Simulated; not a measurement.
C$_{2}$HBeLi (SMILES [Li][C]#[C][BeH])

Input file:

```
crystal:
  periodic: [false, false, false]
  atoms:
    - {symbol: C, position_ang: [0.000000, 0.000000, -0.032858]}
    - {symbol: C, position_ang: [0.000000, 0.000000, -1.283217]}
    - {symbol: Be, position_ang: [0.000000, 0.000000, 1.588460]}
    - {symbol: Li, position_ang: [0.000000, 0.000000, -3.199375]}
    - {symbol: H, position_ang: [0.000000, 0.000000, 2.926990]}
basis:
  gaussian:
    orbitals: def2-TZVPD
output: {forces: true, orbitals: {seedname: orbitals}}
hamiltonian:
  xc: pbe0
```

Command:

```sh
dft run input.yaml --threads 1 --pin off --max-ram 2610MiB --events-out events.jsonl --progress --plain --runs-dir runs
```

Geometry: r2SCAN-D4/def2-SVP.

Theory: isolated molecule in a Gaussian basis; Kohn-Sham density functional theory, functional PBE0.

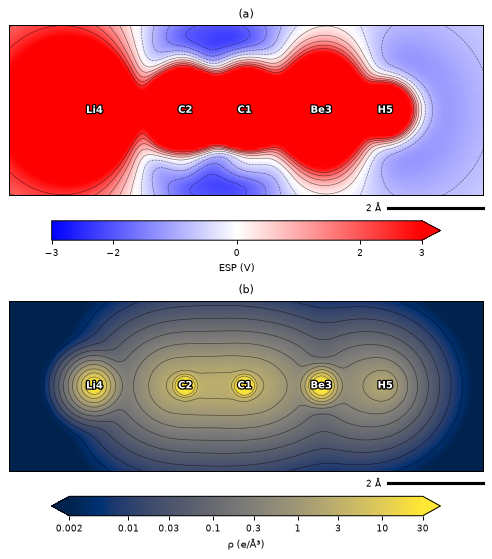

Figure 1. (a) molecular electrostatic potential; (b) electron density on a plane that holds the molecular axis.

Question: Read the bonding off the picture.

Answer: Atoms in the plane: C, Be, Li and H.
C–C (1.25 Å): the density is about 2.8 e/Å³ at the midpoint.
C–Be (1.62 Å): ρ at the midpoint is about 1.1 e/Å³.
C–Li (1.92 Å): ρ at the midpoint is about 0.54 e/Å³.
Be–H (1.34 Å): ρ at the midpoint is about 0.68 e/Å³.
In this plane, outside the dense part of the molecule, the potential is most negative (−2.3 V) near C1.

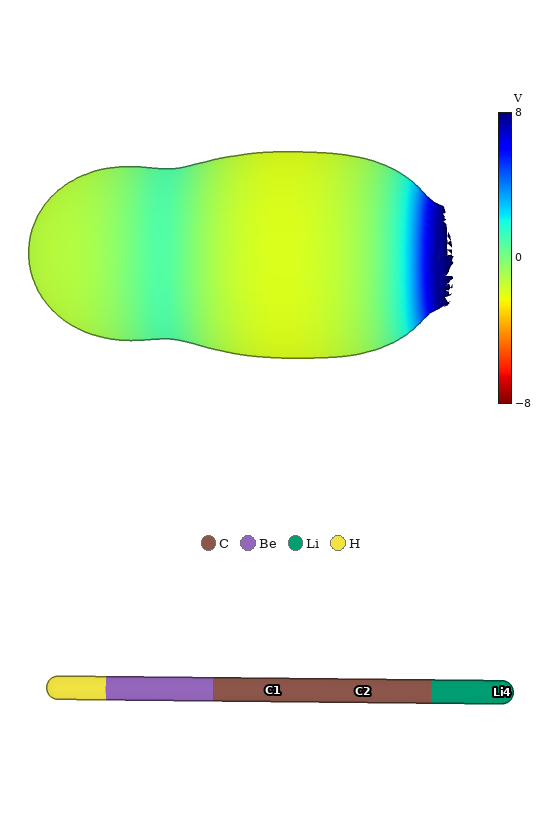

Figure 2. The molecular electrostatic potential painted on the density surface at 0.002 e/bohr³, seen across its widest extent; red is negative and blue positive. The bare structure is drawn below in the same view.

Question: Which sites attract a positive test charge, and which a negative one?

Answer: A positive charge is drawn to the negative regions and a negative charge to the positive ones. The most negative region (about −1.9 V) lies over C1 and C2, the most positive (about +7.8 V) over Li4.

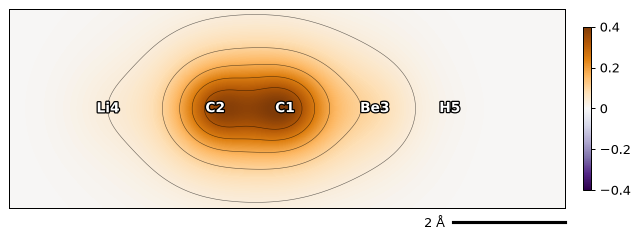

Figure 3. The HOMO on a plane 0.8 Å above a plane that holds the molecular axis (values in Å⁻³ᐟ²; the overall sign is arbitrary).

Question: Where does this orbital lie, and at what energy?

Answer: Its weight (Hirshfeld) is mainly on C1 (about 45 %) and C2 (about 45 %); it vanishes on the molecular axis (π type); π-bonding across C1–C2. It is one of a degenerate set, so its orientation is arbitrary. Its energy is −6.45 eV.

Run time: the run behind this (5 atoms in its input) took 3 s (wall time) on one thread of Arm Neoverse V2. The host was shared with other jobs. The program was a development build.
